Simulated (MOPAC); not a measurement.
## Property calculation of CH₆ClNSSi (part 1 of 2)

System: CH₆ClNSSi, SMILES N[SiH](S)CCl.
Method: PM6, closed shell, in an applied electric field, COSMO solvent acetonitrile (MOPAC 23.2.5).

The geometry: force field.

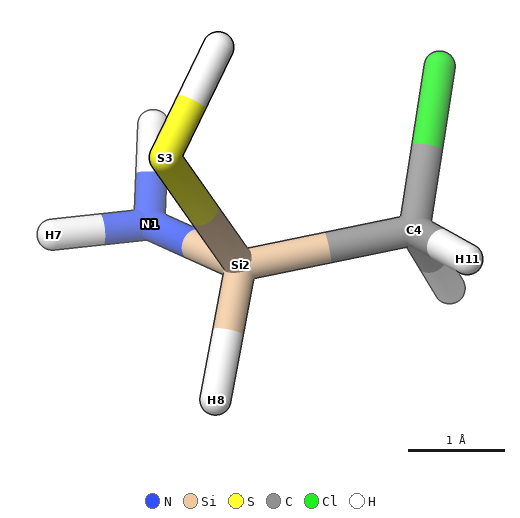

Fig. 1: The structure as given in the input (stick view, seen at a tilt; atoms are numbered from 1 in the order of the input).

**Summary**

```csv
quantity,value
outcome,converged
total energy,−32.605742 hartree
dispersion energy,0.000000 hartree
heat of formation,−42.17 kcal/mol
basis functions,41
HOMO,−9.59 eV
LUMO,−0.15 eV
dipole moment,2.40 D
hardware,"1 thread of Arm Neoverse N1, 98 GiB of memory available, shared host"
peak memory,0.12 GiB
```

MOPAC's energies along a path are heats of formation.

**Input file (input.mop)**
```
PM6 DISP FIELD=(0,0,0.3) RELSCF=10 SUPER 1SCF LOCALIZE NOMM MULLIK SINGLET EPS=35.7 AUX(PRECISION=6) THREADS=1


N  -1.46200 1  0.75610 1  0.27700 1
Si -0.17980 1 -0.19060 1  0.63000 1
S   1.30170 1  1.20750 1  1.19740 1
C   0.46440 1 -1.24650 1 -0.75850 1
Cl  0.80560 1 -0.27230 1 -2.19640 1
H  -1.26710 1  1.43500 1 -0.50750 1
H  -1.65520 1  1.41570 1  1.06400 1
H  -0.51930 1 -0.96020 1  1.81320 1
H   1.68890 1  1.59230 1  0.01290 1
H  -0.38300 1 -1.96130 1 -1.04290 1
H   1.27130 1 -1.83270 1 -0.46860 1
```

**File mol.sdf**
```

     RDKit          3D

 11 10  0  0  0  0  0  0  0  0999 V2000
   -1.4620    0.7561    0.2770 N   0  0  0  0  0  0  0  0  0  0  0  0
   -0.1798   -0.1906    0.6300 Si  0  0  2  0  0  4  0  0  0  0  0  0
    1.3017    1.2075    1.1974 S   0  0  0  0  0  0  0  0  0  0  0  0
    0.4644   -1.2465   -0.7585 C   0  0  0  0  0  0  0  0  0  0  0  0
    0.8056   -0.2723   -2.1964 Cl  0  0  0  0  0  0  0  0  0  0  0  0
   -1.2671    1.4350   -0.5075 H   0  0  0  0  0  0  0  0  0  0  0  0
   -1.6552    1.4157    1.0640 H   0  0  0  0  0  0  0  0  0  0  0  0
   -0.5193   -0.9602    1.8132 H   0  0  0  0  0  0  0  0  0  0  0  0
    1.6889    1.5923    0.0129 H   0  0  0  0  0  0  0  0  0  0  0  0
   -0.3830   -1.9613   -1.0429 H   0  0  0  0  0  0  0  0  0  0  0  0
    1.2713   -1.8327   -0.4686 H   0  0  0  0  0  0  0  0  0  0  0  0
  2  1  1  0
  3  2  1  0
  4  2  1  0
  5  4  1  0
  6  1  1  0
  7  1  1  0
  2  8  1  1
  9  3  1  0
 10  4  1  0
 11  4  1  0
M  END
$$$$
```

Command:
```bash
obabel mol.sdf -omop -xk "PM6 DISP FIELD=(0,0,0.3) RELSCF=10 SUPER 1SCF LOCALIZE NOMM MULLIK SINGLET EPS=35.7 AUX(PRECISION=6) THREADS=1" -O input.mop
mopac input.mop
```

**The program's output**
```
MOPAC v23.2.5
PM6 CALCULATION RESULTS

 *  PM6        - The PM6 Hamiltonian to be used
 *  NOMM       - DO NOT MAKE MM CORRECTION TO CONH BARRIER
 *  SINGLET    - SPIN STATE DEFINED AS A SINGLET
 *  FIELD      - AN EXTERNAL ELECTRIC FIELD IS TO BE USED
 *  EPS=35.7   - USE COSMO IMPLICIT SOLVATION MODEL
 *  1SCF       - DO 1 SCF AND THEN STOP
 *  THREADS=1  - MULTI-THREADING NOT USED
 *  RELSCF     - DEFAULT SCF CRITERION MULTIPLIED BY 10.0000
 *              (DEFAULT SCF CRITERION = 0.00010)
 *  AUX        - OUTPUT AUXILIARY INFORMATION
 *  DISP       - PRINT DISPERSION AND HYDROGEN BOND ENERGIES
 *  SUPER      - PRINT SUPERDELOCALIZABILITIES
 *  LOCALIZE   - LOCALIZED ORBITALS TO BE PRINTED
 *  MULLIK     - THE MULLIKEN ANALYSIS TO BE PERFORMED
PM6 DISP FIELD=(0,0,0.3) RELSCF=10 SUPER 1SCF LOCALIZE NOMM MULLIK SINGLET EPS=35.7 AUX(PRECISION=6) THREADS=1

   ATOM   CHEMICAL          X               Y               Z
  NUMBER   SYMBOL      (ANGSTROMS)     (ANGSTROMS)     (ANGSTROMS)

     1       N         -1.46200000  *   0.75610000  *   0.27700000  *
     2      Si         -0.17980000  *  -0.19060000  *   0.63000000  *
     3       S          1.30170000  *   1.20750000  *   1.19740000  *
     4       C          0.46440000  *  -1.24650000  *  -0.75850000  *
     5      Cl          0.80560000  *  -0.27230000  *  -2.19640000  *
     6       H         -1.26710000  *   1.43500000  *  -0.50750000  *
     7       H         -1.65520000  *   1.41570000  *   1.06400000  *
     8       H         -0.51930000  *  -0.96020000  *   1.81320000  *
     9       H          1.68890000  *   1.59230000  *   0.01290000  *
    10       H         -0.38300000  *  -1.96130000  *  -1.04290000  *
    11       H          1.27130000  *  -1.83270000  *  -0.46860000  *

          CARTESIAN COORDINATES

    NO.       ATOM           X           Y           Z

     1         N         -1.4620      0.7561      0.2770
     2        Si         -0.1798     -0.1906      0.6300
     3         S          1.3017      1.2075      1.1974
     4         C          0.4644     -1.2465     -0.7585
     5        Cl          0.8056     -0.2723     -2.1964
     6         H         -1.2671      1.4350     -0.5075
     7         H         -1.6552      1.4157      1.0640
     8         H         -0.5193     -0.9602      1.8132
     9         H          1.6889      1.5923      0.0129
    10         H         -0.3830     -1.9613     -1.0429
    11         H          1.2713     -1.8327     -0.4686

           Empirical Formula: C H6 N Si S Cl  =    11 atoms

      MOLECULAR POINT GROUP   :   C1

 SINGLET STATE CALCULATION

      RHF CALCULATION, NO. OF DOUBLY OCCUPIED LEVELS = 16

          THE ELECTRIC FIELD IS   0.00000   0.00000   0.30000 VOLTS/ANGSTROM

  SCF CRITERION =    0.1000E-02

 -------------------------------------------------------------------------------
 PM6 DISP FIELD=(0,0,0.3) RELSCF=10 SUPER 1SCF LOCALIZE NOMM MULLIK SINGLET EPS=35.7 AUX(PRECISION=6) THREADS=1

     1SCF WAS SPECIFIED, SO BFGS WAS NOT USED
     SCF FIELD WAS ACHIEVED

                              PM6 CALCULATION

          FINAL HEAT OF FORMATION =        -42.16572 KCAL/MOL =    -176.42137 KJ/MOL

          TOTAL ENERGY            =     -20460.41171 KCAL/MOL = ELECTRONIC ENERGY + CORE-CORE REPULSION + SOLVATION ENERGY
          ENERGY OF ATOMS         =      20418.24599 KCAL/MOL
                              SUM =        -42.16572 KCAL/MOL
          DISPERSION ENERGY       =          0.00000 KCAL/MOL
                              SUM =        -42.16572 KCAL/MOL = FINAL HEAT OF FORMATION

          VAN DER WAALS AREA      =        143.09 SQUARE ANGSTROMS

          TOTAL ENERGY            =       -887.24743 EV
          ELECTRONIC ENERGY       =       -804.27995 EV
          CORE-CORE REPULSION     =        -82.96748 EV

          DIELECTRIC ENERGY       =         -0.60395 EV
          COSMO AREA              =        143.09 SQUARE ANGSTROMS
          COSMO VOLUME            =        142.10 CUBIC ANGSTROMS

          IONIZATION POTENTIAL    =          9.587457 EV
          HOMO LUMO ENERGIES (EV) =         -9.587 -0.155
          NO. OF FILLED LEVELS    =         16
          MOLECULAR WEIGHT        =        127.6636         POINT GROUP:  C1

          MOLECULAR DIMENSIONS (Angstroms)

            Atom       Atom       Distance
            H    11    H     7     4.63307
            H    10    H     9     3.96085
            H     8   Cl     5     3.83210

          SCF CALCULATIONS        =          2

          WALL-CLOCK TIME         =      0.023 SECONDS
          COMPUTATION TIME        =      0.025 SECONDS

   ATOM   CHEMICAL          X               Y               Z
  NUMBER   SYMBOL      (ANGSTROMS)     (ANGSTROMS)     (ANGSTROMS)

     1       N         -1.46200000  *   0.75610000  *   0.27700000  *
     2      Si         -0.17980000  *  -0.19060000  *   0.63000000  *
     3       S          1.30170000  *   1.20750000  *   1.19740000  *
     4       C          0.46440000  *  -1.24650000  *  -0.75850000  *
     5      Cl          0.80560000  *  -0.27230000  *  -2.19640000  *
     6       H         -1.26710000  *   1.43500000  *  -0.50750000  *
     7       H         -1.65520000  *   1.41570000  *   1.06400000  *
     8       H         -0.51930000  *  -0.96020000  *   1.81320000  *
     9       H          1.68890000  *   1.59230000  *   0.01290000  *
    10       H         -0.38300000  *  -1.96130000  *  -1.04290000  *
    11       H          1.27130000  *  -1.83270000  *  -0.46860000  *

                             CARTESIAN COORDINATES

   1    N       -1.462000000     0.756100000     0.277000000
   2   Si       -0.179800000    -0.190600000     0.630000000
   3    S        1.301700000     1.207500000     1.197400000
   4    C        0.464400000    -1.246500000    -0.758500000
   5   Cl        0.805600000    -0.272300000    -2.196400000
   6    H       -1.267100000     1.435000000    -0.507500000
   7    H       -1.655200000     1.415700000     1.064000000
   8    H       -0.519300000    -0.960200000     1.813200000
   9    H        1.688900000     1.592300000     0.012900000
  10    H       -0.383000000    -1.961300000    -1.042900000
  11    H        1.271300000    -1.832700000    -0.468600000

           Empirical Formula: C H6 N Si S Cl  =    11 atoms

      MOLECULAR POINT GROUP   :   C1

                  EIGENVALUES
 -31.86296 -30.37700 -26.52569 -23.45984 -17.35077 -16.37667 -14.65713 -14.24595
 -14.03288 -13.26079 -11.96931 -11.58400 -10.44092 -10.16654  -9.76125  -9.58746
  -0.15498   0.02550   0.39115   0.51875   0.87963   1.08042   1.25968   1.66275
   1.70250   1.83389   2.04073   2.15334   3.21308   3.71395   3.94022   4.38019
   5.60506   5.84272   6.37528   6.56796  89.08541  89.14207  89.20488  89.33113
  89.33875

           SUPERDELOCALIZABILITIES

 Mulliken electronegativity:        4.871218
 Parr & Pople absolute hardness:    4.716239
 Schuurmann MO shift alpha:        -4.871218

 Ehomo:                            -9.587457
 Elumo:                            -0.154979

  a   n        Dn(r)        De(r)   q(r) - Z(r)

  N   1    -0.269611    -0.574258    -5.535945
 Si   2    -2.313700    -0.391535    -3.472252
  S   3    -1.657744    -0.994049    -7.581513
  C   4    -0.388471    -0.712658    -5.516376
 Cl   5    -1.957308    -0.538350    -4.892562

 Total:    -6.586833    -3.210850

  a   n        piS(r)

  N   1    -0.166794
 Si   2    -0.314704
  S   3    -0.174923
  C   4    -0.211825
 Cl   5    -0.104305

 Total:    -0.972551

  a   n       homo-1         homo         lumo       lumo+1

  N   1    20.468842     6.031435     0.620392     3.424563
 Si   2     6.248577     7.761622    49.166388    75.920449
  S   3    53.716004    22.673662    39.581704    40.912326
  C   4    50.586499    18.511430    13.534924    15.639487
 Cl   5     6.743900    10.398068    41.415836     6.035664

              NET ATOMIC CHARGES AND DIPOLE CONTRIBUTIONS

  ATOM NO.   TYPE          CHARGE      No. of ELECS.   s-Pop       p-Pop       d-Pop
    1          N          -0.535895        5.5359     1.54206     3.99383
    2         Si           0.527754        3.4722     1.06221     1.40522     1.00482
    3          S          -0.690761        6.6908     1.89968     4.67697     0.11412
    4          C          -0.487463        4.4875     1.10715     3.38031
    5         Cl          -0.097951        7.0980     1.98982     5.10169     0.00644
    6          H           0.299225        0.7008     0.70078
    7          H           0.275542        0.7245     0.72446
    8          H          -0.005739        1.0057     1.00574
    9          H           0.295988        0.7040     0.70401
   10          H           0.227650        0.7724     0.77235
   11          H           0.191650        0.8084     0.80835
 DIPOLE           X         Y         Z       TOTAL
 POINT-CHG.    -3.323    -0.994    -1.204     3.671
 HYBRID         1.388     0.721    -0.194     1.576
 SUM           -1.935    -0.273    -1.398     2.403

          ATOMIC ORBITAL ELECTRON POPULATIONS

     Atom    s        px        py        pz      x^2-y^2     xz        z^2       yz        xy
    1  N   1.54206   1.50506   1.27519   1.21358
    2 Si   1.06221   0.38105   0.47264   0.55153   0.18470   0.12928   0.14632   0.26882   0.27569
    3  S   1.89968   1.66712   1.67392   1.33593   0.00326   0.02236   0.05217   0.02283   0.01350
    4  C   1.10715   1.18096   1.15434   1.04502
    5 Cl   1.98982   1.96253   1.73539   1.40377   0.00048   0.00110   0.00170   0.00251   0.00063
    6  H   0.70078
    7  H   0.72446
    8  H   1.00574
    9  H   0.70401
   10  H   0.77235
   11  H   0.80835

          NUMBER OF ITERATIONS =  12
          LOCALIZATION VALUE =  10.886844447

  NUMBER OF CENTERS  LMO ENERGY     COMPOSITION OF ORBITALS
                                    (AS PERCENT OF THE LMO)

   1    1.0002        -24.41810   CL 5 100.0
   2    1.0142        -24.02045   S  3 99.29
   3    2.0652        -19.69952   N  1 59.34   H  7 36.06   SI 2  4.53
   4    2.0238        -19.31382   N  1 60.88   H  6 34.89   SI 2  4.16
   5    1.7864        -18.91600   N  1 67.76   SI 2 31.73
   6    2.0185        -17.79091   C  4 57.69   H 11 40.28   SI 2  1.87
   7    1.9020        -17.23695   S  3 63.42   H  9 35.13   SI 2  1.40
   8    2.0147        -16.38022   C  4 58.98   H 10 38.46   SI 2  2.40
   9    2.0228        -16.35921   CL 5 55.50   C  4 43.15   SI 2  1.31
  10    1.8711        -15.36035   C  4 63.94   SI 2 35.44
  11    1.5925        -15.33877   S  3 75.68   SI 2 23.48
  12    1.2621        -14.96720   N  1 88.27   SI 2 11.50
  13    2.0154        -14.22563   SI 2 50.39   H  8 49.22
  14    1.0140        -10.74381   CL 5 99.31
  15    1.0040        -10.70118   CL 5 99.80
  16    1.0895        -10.18703   S  3 95.71   SI 2  4.14

                     LOCALIZED ORBITALS

    ROOT NO.    1           2           3           4           5           6

           -24.41810   -24.02045   -19.69952   -19.31382   -18.91600   -17.79091
```
